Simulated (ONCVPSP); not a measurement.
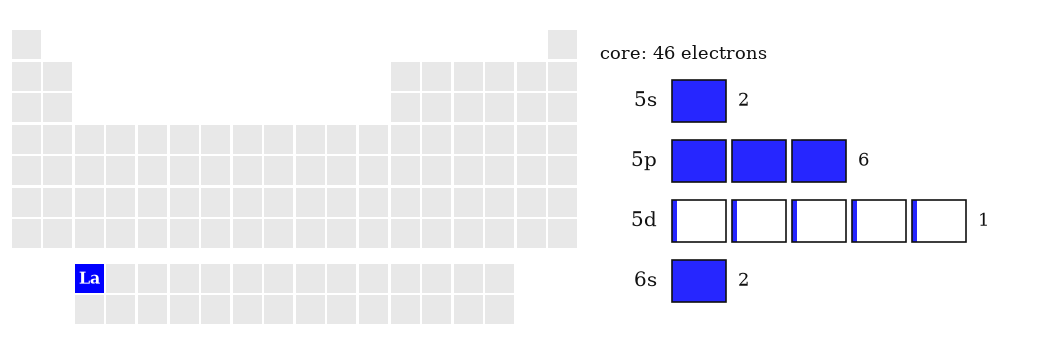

Fig. 1: Left, the place of lanthanum in the periodic table; right, the valence shells of the reference configuration: a box for each of the 2l + 1 orbitals, shaded by the share of the shell that is filled, with the electron count at the right. The shells are those of the unaltered input.

**Pseudopotential generation, with input and output: La**

System: lanthanum (La, Z = 57), core [Kr] 4d10, reference valence 5s2 5p6 5d1 6s2, valence charge 11. (This line and the method describe the unaltered input from which the odd one was made.)
Method: ONCV potential, PBEsol, scalar-relativistic, made with ONCVPSP 4.0.1.

### Input
```
# ATOM AND REFERENCE CONFIGURATION
# atsym  z   nc   nv     iexc    psfile
  La 57.00    9    4  -116133      upf
#
#   n    l    f
    1    0    2.00
    2    0    2.00
    2    1    6.00
    3    0    2.00
    3    1    6.00
    3    2   10.00
    4    0    2.00
    4    1    6.00
    4    2   10.00
    5    0    2.00
    5    1    6.00
    5    2    1.00
    6    0    2.00
#
# PSEUDOPOTENTIAL AND OPTIMIZATION
# lmax
    3
#
#   l,   rc,      ep,       ncon, nbas, qcut
    0    2.20    0.00    4    7    4.60
    1    2.55    0.00    3    6    6.20
    2    3.60    0.00    5   10    5.10
    3    3.35    0.26    5   10    3.50
#
# LOCAL POTENTIAL
# lloc, lpopt,  rc(5),   dvloc0
    4    5    1.40    0.00
#
# VANDERBILT-KLEINMAN-BYLANDER PROJECTORs
# l, nproj, debl
    0    3    2.70
    1    3    3.90
    2    2    1.10
    3    3    3.70
#
# MODEL CORE CHARGE
# icmod, fcfact, rcfact
    2    0.15    1.00
#
# LOG DERIVATIVE ANALYSIS
# epsh1, epsh2, depsh
    5.00   -3.00    0.02
#
# OUTPUT GRID
# rlmax, drl
    6.00    0.01
#
# TEST CONFIGURATIONS
# ncnf
    4
# nvcnf
#   n    l    f
    4
    5    0    2.00
    5    1    6.00
    5    2    1.00
    6    0    1.00
#
    4
    5    0    2.00
    5    1    6.00
    5    2    1.00
    6    0    0.00
#
    4
    5    0    2.00
    5    1    6.00
    5    2    0.00
    6    0    0.00
#
    5
    5    0    2.00
    5    1    6.00
    5    2    0.00
    6    0    2.00
    6    1    1.00
#
```

Hardware: 1 CPU thread, shared host.

Run as:
```bash
oncvpsp.x < La.dat > La.out
```

### The program's output (extracts)
```
ONCVPSP  (Optimized Norm-Conservinng Vanderbilt PSeudopotential)
scalar-relativistic version 4.0.1

ONCVPSP  (Optimized Norm-Conservinng Vanderbilt PSeudopotential)
scalar-relativistic version 4.0.1 03/01/2019

While it is not required under the terms of the GNU GPL, it is
suggested that you cite D. R. Hamann, Phys. Rev. B 88, 085117 (2013)
in any publication utilizing these pseudopotentials.

test_data: must have epsh2 > epsh1
ERROR: test_data found   1 ERROR; stopping
```

### Outcome

```
quantity                   value
 outcome  refused by the program
```

### Diagnosis

The input is odd on purpose: epsh1 and epsh2 swapped. The generator stopped with the message “test_data: must have epsh2 > epsh1”.

Run time: the ONCVPSP run behind this lasted 0.01 s of wall time on one thread (processor not recorded).
